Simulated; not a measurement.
# Stack of 1T-PtSe2 under 1T-SnS2, upper layer turned by 180° in a perpendicular field

Aim: how the stack of 1T-PtSe2 under 1T-SnS2, upper layer turned by 180° screens a field along its normal, and what the field does to its bands. A positive field points along +c.

Program: an electronic-structure code. Level of theory: plane-wave DFT, PBE-D3(BJ), built-in PAW. Results are calculated unless marked as measured.

**1. The structure**

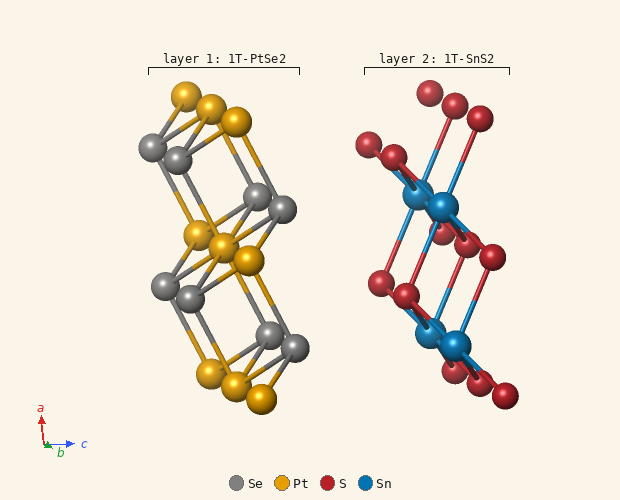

Start, viewed from the side, with the c axis across the page; selenium grey, platinum orange, sulfur red, tin blue. 2×2×1 cells are drawn. Bonds to atoms that aren't drawn are left out. Some periodic images of atoms are drawn too.

The cell holds 6 atoms: 2 Se, 1 Pt, 2 S and 1 Sn. Its edges and angles: a = 3.725 Å, b = 3.725 Å, c = 45.233 Å, α = 90.0°, β = 90.0°, γ = 120.0°. Regions: layer 1: 1T-PtSe2, 3 atoms (2 Se and 1 Pt); layer 2: 1T-SnS2, 3 atoms (2 S and 1 Sn). Vacuum lies along c.

Coordinates:

```cif
data_structure
_symmetry_space_group_name_H-M 'P 1'
_symmetry_Int_Tables_number 1
_cell_length_a 3.7250
_cell_length_b 3.7250
_cell_length_c 45.2329
_cell_angle_alpha 90.000
_cell_angle_beta 90.000
_cell_angle_gamma 120.000
_cell_volume 543.55
loop_
_atom_site_label
_atom_site_type_symbol
_atom_site_fract_x
_atom_site_fract_y
_atom_site_fract_z
_atom_site_occupancy
Se1 Se 0.66667 0.33333 0.42115 1
Pt2 Pt 0.00000 0.00000 0.44622 1
Se3 Se 0.33333 0.66667 0.47129 1
S4 S 0.66667 0.33333 0.53872 1
Sn5 Sn 0.33333 0.66667 0.55878 1
S6 S 0.00000 0.00000 0.57885 1
```

**2. Relaxation**

The starting cell is a guess, so the in-plane lattice and the atoms are relaxed first, with the slab cut off from its images along the normal.

The input, input.yaml:

```yaml
crystal:
  lattice:
    - [3.725, 0.0, 0.0]
    - [-1.8625, 3.2259446291, 0.0]
    - [0.0, 0.0, 45.2328846396]
  atoms:
    - { symbol: Se, position: [0.6666666667, 0.3333333333, 0.4211537723] }
    - { symbol: Pt, position: [0.0, 0.0, 0.446220909] }
    - { symbol: Se, position: [0.3333333333, 0.6666666667, 0.4712880455] }
    - { symbol: S, position: [0.6666666667, 0.3333333333, 0.5387168647] }
    - { symbol: Sn, position: [0.3333333333, 0.6666666667, 0.5587815462] }
    - { symbol: S, position: [0.0, 0.0, 0.5788462277] }
  periodic: [true, true, false]
kpoints:
  mp_grid: { grid: [12, 12, 1] }
hamiltonian:
  xc: pbe
  dispersion: d3bj
scf:
  occupations: { method: fermi_dirac, width: 0.05 }
  convergence: { dr2_threshold: 1.0e-09 }
relax:
  f_tol: 0.004
  max_steps: 90
  cell: {}
output:
  write_potential: true
  write_density: true
  volumetric_format: npy
```

Command:

```console
> dft run input.yaml --threads 4 --pin off --max-ram 8192MiB --backend cpu --events-out ev --progress --plain --runs-dir out
```

Numbers of over 12 decimals in the logs are rounded to 6 here.

Log:

```text
Warning: relax.cell: scf.convergence.dr2_threshold = 1e-9 eV is looser than the 2.04404413495e-10 eV advised for a relaxation that steers and ends on the stress (1e-10 eV for each atom of the cell: 6, times the square of relax.cell.stress_2d_tol = 0.05 N/m over 17.1 Å (the atoms' height at the walk's start and 5 Å past either face), 2.918e-2 GPa, over a crystal's default 0.05). What an SCF threshold leaves in a stress goes as its square root, and in the free energy as the threshold itself, and one threshold admits the most on a small cell: [figures from the program's tests cut] Set scf.convergence.dr2_threshold to 2.04404413495e-10 eV or tighter. [rest of the remark cut]
Engine: dft, aarch64-unknown-linux-gnu
Pseudopotentials: kind: paw
Pseudopotential: Se, paw, valence charge 16, recommended cutoff 420 eV (normal), Se.paw
Pseudopotential: Pt, paw, valence charge 18, recommended cutoff 420 eV (normal), Pt.paw
Pseudopotential: S, paw, valence charge 6, recommended cutoff 420 eV (normal), S.paw
Pseudopotential: Sn, paw, valence charge 14, recommended cutoff 420 eV (normal), Sn.paw
Functional definition: PBE
  parameter kappa = 0.804
  parameter beta = 0.066725
  exchange = pbe_x(kappa = kappa, mu = beta*pi^2/3)
  correlation = pbe_c(beta = beta)
Crystal: 6 atoms, lattice volume = 543.547 Å³
Basis set: ecut = 420 eV, 10675 PW (Γ), exchange–correlation on 50×50×640 points (8 copies of the dense FFT grid, shifted against one another)
Bands: 46, of which v1, the nominal top of the filled ones, is band 38 counted from 1 (37 counted from 0)
Symmetry: 6 space group operations
Space group: P3m1 (ITA 156), of the structure as read, at distance tolerance 8.2e-5 Å
k-points: 19 of 144 (time reversal used)
Non-local potential: Se, projectors of the file, l = 0: 2, l = 1: 2, l = 2: 3, l = 3: 1
Non-local potential: Pt, projectors of the file, l = 0: 3, l = 1: 2, l = 2: 2, l = 3: 1
Non-local potential: S, projectors of the file, l = 0: 2, l = 1: 2, l = 2: 2
Non-local potential: Sn, projectors of the file, l = 0: 2, l = 1: 2, l = 2: 2, l = 3: 2
PAW form: soft (Blöchl's): semilocal exchange-correlation on the pseudo side does not see the compensation charge
PAW one-centre angular grid: Se, 590 points (default); XC on 64 Gauss nodes
PAW one-centre angular grid: Pt, 590 points (default); XC on 64 Gauss nodes
PAW one-centre angular grid: S, 110 points (default); XC on 64 Gauss nodes
PAW one-centre angular grid: Sn, 590 points (default); XC on 64 Gauss nodes
Initial density: superposition of atomic densities (neutral atoms: chi_scale 0, normalization atom), corrected by the library's trained network
Initial wavefunctions: pseudopotential atomic-orbital guess
Functional: x = pbe(κ = 0.804, μ = 0.219515), c = pbe(β = 0.066725)
SCF iter   1: F=—  HF=-31290.054264 eV  |F-HF|=—  |Δ(HF+E_count)|=         —  Δρ=1.91e-3  dr2=5.17e-2  ethr=1.77e-3  ⟨swp⟩=18.4  Hψ=6330  notcnv=0  defer=9
preconditioner: auto → Resta (q_TF=auto, 1.966 Å⁻¹)  ε∞=1.7  [insulator: Δε(μ)=1.179 eV  Ē_g=13.510 eV  σ=0.050 eV  W_gap=1.00  n_scr=46 (ndim 8)  ℏωp=11.0 eV  f_vac=0.762  D(μ)=0.00/eV (n_scr^D=0)  ε∞_Penn≈1.7  vacuum switching on, ρ_ref=1.3e-2 e/Å³]
SCF iter   2: F=—  HF=-31290.050223 eV  |F-HF|=—  |Δ(HF+E_count)|=   4.04e-3  Δρ=1.32e-3  dr2=7.03e-2  ethr=6.80e-5  ⟨swp⟩=4.3  Hψ=2181  notcnv=0  defer=38
SCF iter   3: F=—  HF=-31290.047734 eV  |F-HF|=—  |Δ(HF+E_count)|=   2.49e-3  Δρ=9.50e-4  dr2=4.80e-2  ethr=6.80e-5  ⟨swp⟩=3.5  Hψ=1415  notcnv=0  defer=38
SCF iter   4: F=—  HF=-31290.043792 eV  |F-HF|=—  |Δ(HF+E_count)|=   3.94e-3  Δρ=3.94e-4  dr2=6.59e-3  ethr=6.31e-5  ⟨swp⟩=2.1  Hψ=1235  notcnv=0  defer=37
SCF iter   5: F=—  HF=-31290.043307 eV  |F-HF|=—  |Δ(HF+E_count)|=   4.85e-4  Δρ=1.66e-4  dr2=3.97e-4  ethr=8.68e-6  ⟨swp⟩=2.9  Hψ=1311  notcnv=0  defer=37
SCF iter   6: F=—  HF=-31290.043378 eV  |F-HF|=—  |Δ(HF+E_count)|=   7.05e-5  Δρ=6.03e-5  dr2=1.48e-5  ethr=5.22e-7  ⟨swp⟩=3.2  Hψ=1551  notcnv=0  defer=37
SCF iter   7: F=—  HF=-31290.043351 eV  |F-HF|=—  |Δ(HF+E_count)|=   2.68e-5  Δρ=2.50e-5  dr2=5.58e-6  ethr=1.94e-8  ⟨swp⟩=3.5  Hψ=2003  notcnv=0  defer=37
SCF iter   8: F=—  HF=-31290.043451 eV  |F-HF|=—  |Δ(HF+E_count)|=   1.00e-4  Δρ=1.33e-5  dr2=1.61e-6  ethr=7.35e-9  ⟨swp⟩=2.7  Hψ=1360  notcnv=0  defer=37
SCF iter   9: F=—  HF=-31290.043451 eV  |F-HF|=—  |Δ(HF+E_count)|=   1.46e-7  Δρ=3.83e-6  dr2=6.20e-8  ethr=2.12e-9  ⟨swp⟩=2.8  Hψ=1331  notcnv=0  defer=37
SCF iter  10: F=—  HF=-31290.043451 eV  |F-HF|=—  |Δ(HF+E_count)|=   1.09e-7  Δρ=1.20e-6  dr2=6.20e-9  ethr=8.16e-11  ⟨swp⟩=3.2  Hψ=1899  notcnv=0  defer=37
SCF iter  11: F=-31290.043451 eV  HF=-31290.043451 eV  |F-HF|=4.67e-9  |Δ(HF+E_count)|=   2.37e-8  Δρ=3.35e-7  dr2=5.07e-10  ethr=1.32e-12  ⟨swp⟩=10.6  Hψ=7530  notcnv=0
SCF 1 converged in 11 iterations: F = -31290.043451 eV  dr2 = 5.07e-10
  greatest PAW one-centre occupation: 1.000 electrons in one spin orbital (limit 2), on the Pt atom at site 1 (counted from 0), in its partial waves of l = 0
relax step   1: F+E_penalty+E_count = -31290.04345137 eV  Δ(F+E_penalty+E_count) = +0.000e0 eV  max|allowed force component| = 5.782e0 eV/Å  Δτ_max = 0.0000 Å  P = +29.500 N/m  Ω = 543.547 Å³  fix = [c, alpha, beta]  reactions: c +0.000 N/m  (11 SCF iters, accepted)
Crystal: 6 atoms, lattice volume = 554.952 Å³
Basis set: ecut = 420 eV, 10891 PW (Γ), exchange–correlation on 50×50×640 points (8 copies of the dense FFT grid, shifted against one another)
Initial density: handed on by an earlier stage of this run
Initial wavefunctions: those handed on with the density
iter 1 solved again at ethr=2.85e-4 eV; its pass at ethr=3.10e-3 eV (dr2=2.16e-1 eV) is discarded
SCF iter   1: F=—  HF=-31292.418944 eV  |F-HF|=—  |Δ(HF+E_count)|=         —  Δρ=4.69e-3  dr2=2.13e-1  ethr=2.85e-4  ⟨swp⟩=4.4  Hψ=6065  notcnv=0
preconditioner: auto → Resta (q_TF=auto, 1.959 Å⁻¹)  ε∞=1.7  [insulator: Δε(μ)=1.067 eV  Ē_g=13.067 eV  σ=0.050 eV  W_gap=1.00  n_scr=58 (ndim 8)  ℏωp=10.9 eV  f_vac=0.758  D(μ)=0.00/eV (n_scr^D=0)  ε∞_Penn≈1.7  vacuum switching on, ρ_ref=1.2e-2 e/Å³]
SCF iter   2: F=—  HF=-31292.390666 eV  |F-HF|=—  |Δ(HF+E_count)|=   2.83e-2  Δρ=2.79e-3  dr2=1.78e-1  ethr=2.81e-4  ⟨swp⟩=5.3  Hψ=2189  notcnv=0  defer=12
SCF iter   3: F=—  HF=-31292.392027 eV  |F-HF|=—  |Δ(HF+E_count)|=   1.36e-3  Δρ=2.32e-3  dr2=2.20e-1  ethr=2.35e-4  ⟨swp⟩=4.3  Hψ=1618  notcnv=0  defer=38
SCF iter   4: F=—  HF=-31292.373942 eV  |F-HF|=—  |Δ(HF+E_count)|=   1.81e-2  Δρ=1.16e-3  dr2=9.00e-3  ethr=2.35e-4  ⟨swp⟩=3.4  Hψ=1187  notcnv=0  defer=38
[...]
SCF iter   9: F=—  HF=-31293.373498 eV  |F-HF|=—  |Δ(HF+E_count)|=   7.08e-8  Δρ=2.15e-6  dr2=1.63e-8  ethr=2.90e-10  ⟨swp⟩=3.3  Hψ=1546  notcnv=0  defer=38
SCF iter  10: F=—  HF=-31293.373498 eV  |F-HF|=—  |Δ(HF+E_count)|=   3.46e-8  Δρ=6.64e-7  dr2=1.58e-9  ethr=2.15e-11  ⟨swp⟩=3.2  Hψ=1778  notcnv=0  defer=38
SCF iter  11: F=-31293.373498 eV  HF=-31293.373498 eV  |F-HF|=7.89e-10  |Δ(HF+E_count)|=   6.28e-9  Δρ=1.52e-7  dr2=9.29e-11  ethr=1.32e-12  ⟨swp⟩=11.7  Hψ=6536  notcnv=0
SCF 3 converged in 11 iterations: F = -31293.373498 eV  dr2 = 9.29e-11
relax step   3: F+E_penalty+E_count = -31293.37349805 eV  Δ(F+E_penalty+E_count) = -9.994e-1 eV  max|allowed force component| = 1.558e0 eV/Å  Δτ_max = 0.1948 Å  P = +2.131 N/m  Ω = 554.800 Å³  energy of the carried Pulay correction = -1.090e-3 eV  fix = [c, alpha, beta]  reactions: c +0.000 N/m  (11 SCF iters, accepted)
[...]
relax step   4: F+E_penalty+E_count = -31293.64275223 eV  Δ(F+E_penalty+E_count) = -2.693e-1 eV  max|allowed force component| = 1.665e-1 eV/Å  Δτ_max = 0.1998 Å  P = -0.389 N/m  Ω = 545.240 Å³  energy of the carried Pulay correction = -1.654e-4 eV  fix = [c, alpha, beta]  reactions: c -0.000 N/m  (10 SCF iters, accepted)
[...]
relax step   5: F+E_penalty+E_count = -31293.67609727 eV  Δ(F+E_penalty+E_count) = -3.335e-2 eV  max|allowed force component| = 1.090e-1 eV/Å  Δτ_max = 0.1912 Å  P = -0.989 N/m  Ω = 542.156 Å³  energy of the carried Pulay correction = +1.363e-4 eV  fix = [c, alpha, beta]  reactions: c -0.000 N/m  (11 SCF iters, accepted)
[...]
relax step   6: F+E_penalty+E_count = -31293.68089870 eV  Δ(F+E_penalty+E_count) = -4.801e-3 eV  max|allowed force component| = 8.317e-2 eV/Å  Δτ_max = 0.0353 Å  P = -0.298 N/m  Ω = 536.308 Å³  energy of the carried Pulay correction = +7.132e-4 eV  fix = [c, alpha, beta]  reactions: c -0.000 N/m  (10 SCF iters, accepted)
[...]
relax step   7: F+E_penalty+E_count = -31293.68174918 eV  Δ(F+E_penalty+E_count) = -8.505e-4 eV  max|allowed force component| = 3.009e-2 eV/Å  Δτ_max = 0.0144 Å  P = -0.071 N/m  Ω = 535.962 Å³  energy of the carried Pulay correction = +7.475e-4 eV  fix = [c, alpha, beta]  reactions: c -0.000 N/m  (10 SCF iters, accepted)
[...]
relax step   8: F+E_penalty+E_count = -31293.68183511 eV  Δ(F+E_penalty+E_count) = -8.593e-5 eV  max|allowed force component| = 2.351e-3 eV/Å  Δτ_max = 0.0041 Å  P = +0.012 N/m  Ω = 535.767 Å³  energy of the carried Pulay correction = +7.669e-4 eV  fix = [c, alpha, beta]  reactions: c +0.000 N/m  (8 SCF iters, accepted)
Initial wavefunctions: pseudopotential atomic-orbital guess (no wavefunctions were taken with the density)
iter 1 solved again at ethr=2.15e-7 eV; its pass at ethr=3.10e-3 eV (dr2=1.63e-4 eV) is discarded
SCF iter   1: F=—  HF=-31293.681230 eV  |F-HF|=—  |Δ(HF+E_count)|=         —  Δρ=1.02e-5  dr2=8.92e-8  ethr=2.15e-7  ⟨swp⟩=5.7  Hψ=9453  notcnv=0
eigensolver tolerance schedule: the retry pair's looser diagonalisation over-reported the residual by 1831.58 of it (diagonalisation noise at 0.15 of the residual, at the tolerance the schedule requests for it); recorded, not acted on — ethr = c·dr2/N_el stays at c = 1.0e-1
preconditioner: auto → LDOS  [insulator: Δε(μ)=0.265 eV  Ē_g=9.167 eV  σ=0.050 eV  W_gap=0.82  n_scr=46 (ndim 8)  ℏωp=9.9 eV  f_vac=0.737  D(μ)=0.27/eV (n_scr^D=4)  ε∞_Penn≈2.2  β→1.0]
SCF iter   2: F=—  HF=-31293.681399 eV  |F-HF|=—  |Δ(HF+E_count)|=   1.69e-4  Δρ=2.39e-6  dr2=2.23e-8  ethr=1.17e-10  ⟨swp⟩=5.0  Hψ=2987  notcnv=0
SCF iter   3: F=—  HF=-31293.681399 eV  |F-HF|=—  |Δ(HF+E_count)|=   1.22e-8  Δρ=9.02e-7  dr2=1.06e-8  ethr=2.93e-11  ⟨swp⟩=3.0  Hψ=1837  notcnv=0
SCF iter   4: F=—  HF=-31293.681399 eV  |F-HF|=—  |Δ(HF+E_count)|=   1.24e-9  Δρ=7.27e-7  dr2=6.58e-9  ethr=1.40e-11  ⟨swp⟩=3.5  Hψ=1856  notcnv=0
SCF iter   5: F=-31293.681399 eV  HF=-31293.681399 eV  |F-HF|=1.96e-10  |Δ(HF+E_count)|=  4.95e-10  Δρ=1.72e-7  dr2=2.83e-10  ethr=1.32e-12  ⟨swp⟩=14.7  Hψ=7442  notcnv=0
SCF 9 converged in 5 iterations: F = -31293.681399 eV  dr2 = 2.83e-10
relax step   9: F+E_penalty+E_count = -31293.68139883 eV  Δ(F+E_penalty+E_count) = +4.363e-4 eV  max|allowed force component| = 2.364e-3 eV/Å  Δτ_max = 0.0000 Å  P = -0.020 N/m  Ω = 535.767 Å³  fix = [c, alpha, beta]  reactions: c -0.000 N/m  stress off target by 2.00e-2 N/m on what of the cell is left free  SCF on the basis re-selected at this cell (its energy is not comparable with the rows above)  (5 SCF iters)
basis re-selected at this cell: Δ(F+E_penalty+E_count) = +4.363e-4 eV, ΔP = -0.032 N/m vs the last step (what re-selecting the basis moved, of the pressure what is left beyond the Pulay correction that the steps carried, after the strain that the cell walked since its last selection, with what the two solves' SCF thresholds leave and, on support functions, any second-order correction that the steps lacked; it is no m [...]
SCF converged after 5 iterations
Free energy (F): -31293.681399 eV
Harris-Foulkes:  -31293.681399 eV  (|F-HF|=1.96e-10)
Internal energy: -31293.678215 eV  (E = F + TS)
E sigma→0 (E₀):  -31293.679807 eV
Entropy (-TS):   -0.003183 eV (-0.531 meV/atom)
Fermi energy:    -5.390275 eV
--- Per-component energies (eV) ---
  E_band       = -2308.518417
  E_kinetic    = 1273.918202
  E_local      = -363660.172311  (includes V_loc(G=0)·N_el)
  E_nonlocal   = -964.004841
  E_hartree    = 181018.459408
  E_xc         = -1044.675671
  E_vxc        = -767.613742  (∫ρ·V_xc dr)
  E_paw        = -18620.708205  (= ΣΔE_a)
  E_vpaw       = -227.561609  (= ΣTr[D̂ρ^β])
  E_aug_tail   = -0.000970  (compensation charges beyond the density's cutoff)
  E_ewald      = 170705.438378
  E_disp       = -1.932205  (pairwise vdW)
  E_smearing   = -0.003183  (= −TS)
  E_closure    = 0.000000  (closes the sum)
  Σ components = -31293.681399   (vs F -31293.681399, Δ=0.00e0)
--- Forces (eV/Å), atoms counted from 1 ---
  atom   1  Se     0.00000000    -0.00000000    -0.00063133
  atom   2  Pt     0.00000000    -0.00000000    -0.00236418
  atom   3  Se    -0.00000000     0.00000000     0.00225365
  atom   4  S      0.00000000    -0.00000000    -0.00055004
  atom   5  Sn    -0.00000000     0.00000000     0.00062143
  atom   6  S     -0.00000000     0.00000000     0.00067167
  max |Σ_I F_I| component: 1.21e-6 eV/Å
--- 2D stress c σ (N/m, compression-positive) ---
       -0.020023      -0.000000      -0.000000
       -0.000000      -0.020023       0.000000
       -0.000000       0.000000      -0.000000
  P = ½ c Tr σ = -0.0200 N/m
--- Band table (eV; the first three rows and the last of 19) ---
  k-point 0: bands = [... 34 lower, -6.9103, -6.0906, -5.6717, -5.6717, -4.2650, -3.0824, -2.7022, -2.7022, ... 4 higher]
  k-point 1: bands = [... 34 lower, -6.9244, -5.9862, -5.6660, -5.6477, -4.0582, -3.1827, -2.8172, -2.6917, ... 4 higher]
  k-point 2: bands = [... 34 lower, -6.9002, -5.9348, -5.7328, -5.5908, -4.1499, -3.7852, -3.0263, -2.1534, ... 4 higher]
  k-point 18: bands = [... 34 lower, -7.5676, -7.3820, -6.6829, -6.6182, -4.3225, -3.7834, -3.6989, -0.8759, ... 4 higher]
  the weakly bound empty levels are not read free of the cell's end (no_gap_told)
--- Relaxed structure (8 steps of the walk, 8 accepted, 1 SCFs on fresh bases) ---
  F+E_penalty+E_count = -31293.68139883 eV   max|allowed force component| = 2.364e-3 eV/Å   (the final SCF, on the basis selected at the relaxed cell)
  cell:  # Å, volume = 535.7669 Å³
    - [3.698243, 0, 0]
    - [-1.849122, 3.202773, 0]
    - [0, 0, 45.2328846396]
  atoms:
    - { symbol: Se, position: [0.666667, 0.333333, 0.411420] }
    - { symbol: Pt, position: [0, 0, 0.440962] }
    - { symbol: Se, position: [0.333333, 0.666667, 0.469996] }
    - { symbol: S, position: [0.666667, 0.333333, 0.531662] }
    - { symbol: Sn, position: [0.333333, 0.666667, 0.564245] }
    - { symbol: S, position: [0, 0, 0.596721] }
```

Wall time 2.6 min (4 threads of Arm Neoverse V1, shared host); peak memory 1.1 GiB.

Relaxation path:

```csv
step,energy less that of the first step (eV),largest force component (eV/Å),volume (Å³)
1,0.0000,5.7821,543.55
2,-2.3307,3.4789,554.95
3,-3.3300,1.5580,554.80
4,-3.5993,0.1665,545.24
5,-3.6326,0.1090,542.16
6,-3.6374,0.0832,536.31
7,-3.6383,0.0301,535.96
8,-3.6384,0.0024,535.77
9*,-3.6379,0.0024,535.77
```

Relaxation steps marked * repeat the geometry before them on a plane-wave basis chosen anew for their cell, so energy and pressure can jump there.

Forces are held to the 6 operations that the run works with; a distortion that breaks them can't arise in this run.

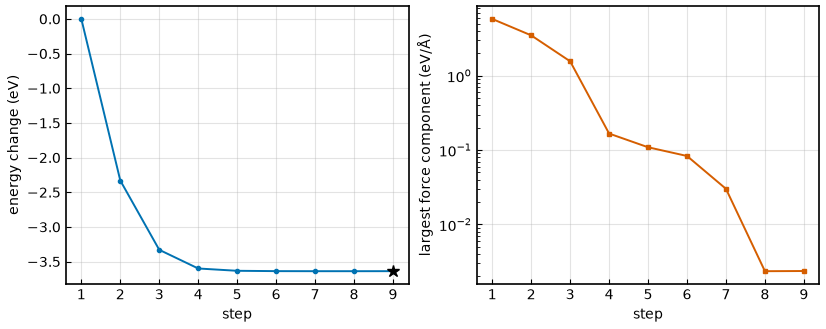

Energy and largest force along the relaxation. Stars mark steps on a basis chosen anew.

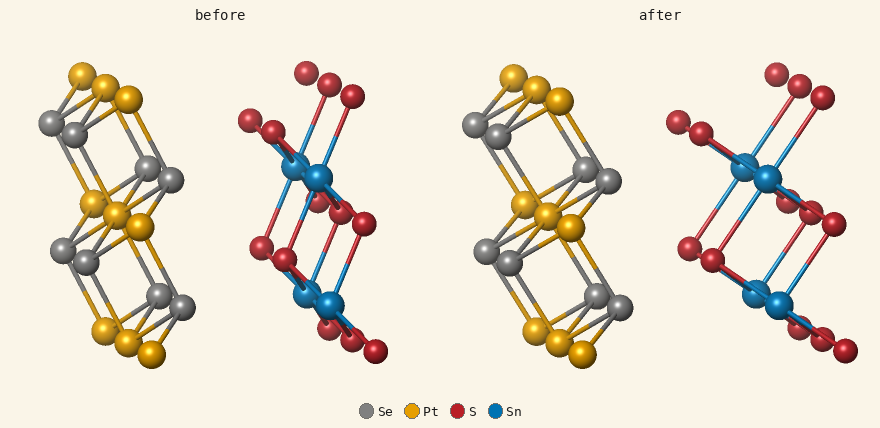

Before and after, at one scale. Bonds to atoms that aren't drawn are left out.

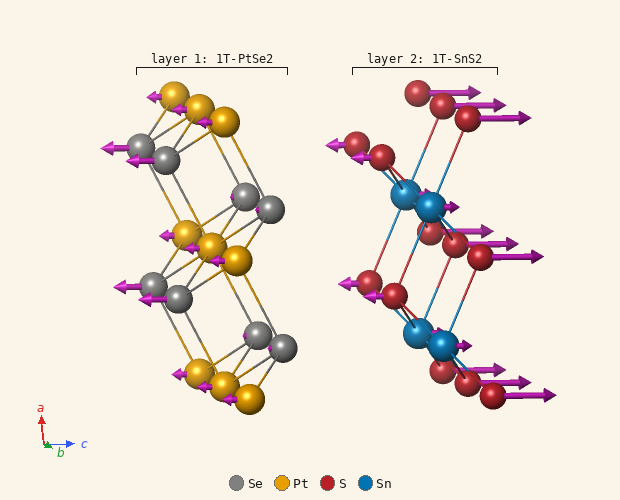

Displacements in the relaxation, exaggerated, measured against the changing cell; the longest in the cell stands for 0.81 Å. Bonds to atoms that aren't drawn are left out. 2×2×1 cells are drawn. Some periodic images of atoms are drawn too.

```csv
cell as run,before,after,change
a (Å),3.725,3.698,-0.7 %
b (Å),3.725,3.698,-0.7 %
```

The atoms that moved most (Å, along periodic axes as changes of fractional coordinates times the final cell, across vacuum about the mean position):

```csv
atom,dx,dy,dz,length
S6,0.000,0.000,0.809,0.809
Se1,0.000,0.000,-0.440,0.440
S4,0.000,0.000,-0.319,0.319
Sn5,0.000,0.000,0.247,0.247
Pt2,0.000,0.000,-0.238,0.238
Se3,0.000,0.000,-0.058,0.058
```

Final coordinates:

```cif
data_structure
_symmetry_space_group_name_H-M 'P 1'
_symmetry_Int_Tables_number 1
_cell_length_a 3.6982
_cell_length_b 3.6982
_cell_length_c 45.2329
_cell_angle_alpha 90.000
_cell_angle_beta 90.000
_cell_angle_gamma 120.000
_cell_volume 535.77
loop_
_atom_site_label
_atom_site_type_symbol
_atom_site_fract_x
_atom_site_fract_y
_atom_site_fract_z
_atom_site_occupancy
Se1 Se 0.66667 0.33333 0.41142 1
Pt2 Pt 0.00000 0.00000 0.44096 1
Se3 Se 0.33333 0.66667 0.47000 1
S4 S 0.66667 0.33333 0.53166 1
Sn5 Sn 0.33333 0.66667 0.56425 1
S6 S 0.00000 0.00000 0.59672 1
```

This step gave:

```
energy at zero smearing : -31293.6798 eV
```

The lattice constant a goes from 3.725 to 3.698 Å.

(Part 1 of 3 ends here.)

[Logs are printed without paths, hosts, clocks, repeated set-up lines and the standing remarks that a program may print on its own settings, such as how far it seeks lower states.]

[Hosts, paths, dates, database ids (printed as entryN), source tags and the programs' standing remarks are cut or masked in the printed files.]

[Maps of the electrostatic potential energy from the program leave out the sawtooth potential of an applied field or a dipole correction, so their vacuum need not be flat; planar profiles and work functions include it.]
